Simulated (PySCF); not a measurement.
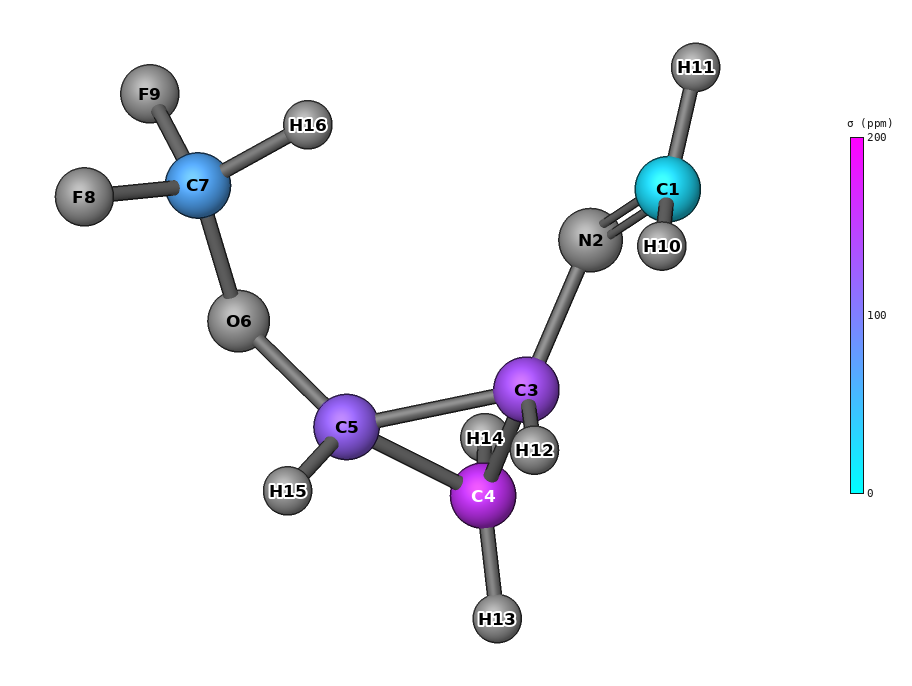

Atoms are coloured by their isotropic NMR shieldings (C only, the others grey). Geometry: a frame of a GFN2-xTB molecular-dynamics simulation, not a minimum. Method: GIAO PBE0/pcSseg-1 NMR shielding, non-relativistic, gas phase (PySCF 2.14.0).

Give the isotropic NMR shieldings of the C atoms atom by atom.

| atom | σ (ppm) |
| --- | --- |
| C1 | 24.5 |
| C3 | 134.9 |
| C4 | 158.9 |
| C5 | 121.0 |
| C7 | 66.3 |

Run time: the PBE0/pcSseg-1 NMR shielding run behind this (16 atoms in its input) needed 80 s on one thread (processor not recorded).
